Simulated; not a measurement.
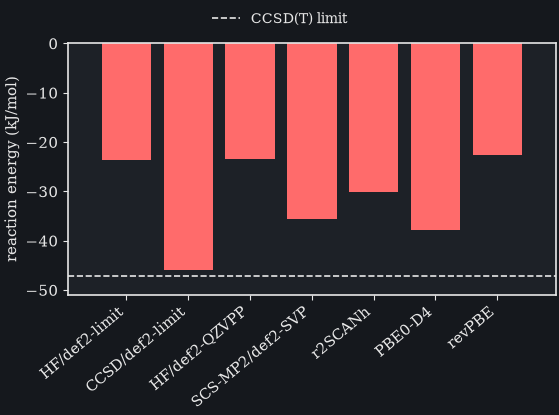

Electronic reaction energy of CH₃FS₂ (FCSS) + CH₄ (C) → C₂H₆S₂ (CCSS) + HF (F) (SMILES in brackets) at several levels (functionals in def2-TZVPP unless a basis is named), isolated molecules at PBE0-D4 triple-zeta geometries, minima by their frequencies, no zero-point or thermal terms. The line is frozen-core CCSD(T) at the basis limit (MP2 extrapolated from triple and quadruple zeta, plus CCSD(T) less MP2 in a smaller set). No dispersion term is added to r2SCANh and revPBE. The distance of SCS-MP2/def2-SVP to the limit includes basis error. The limit lies 4.2 kJ/mol from CCSD(T)/def2-TZVPP, so the line itself is uncertain by a part of that.

Which level comes closest to the line (CCSD(T) limit), and which misses most?

Answer. Closest CCSD/def2-limit (−45.9 kJ/mol), against −47.1 kJ/mol; farthest revPBE (−22.6 kJ/mol).

Give the values.

Answer.
```tsv
level	kJ/mol	less CCSD(T) limit
HF/def2-limit	−23.6	23.6
CCSD/def2-limit	−45.9	1.3
HF/def2-QZVPP	−23.5	23.6
SCS-MP2/def2-SVP	−35.6	11.6
r2SCANh	−30.1	17.1
PBE0-D4	−37.9	9.3
revPBE	−22.6	24.6
CCSD(T) limit	−47.1	0.0
```

Known limits of this run: one conformer of each flexible molecule.
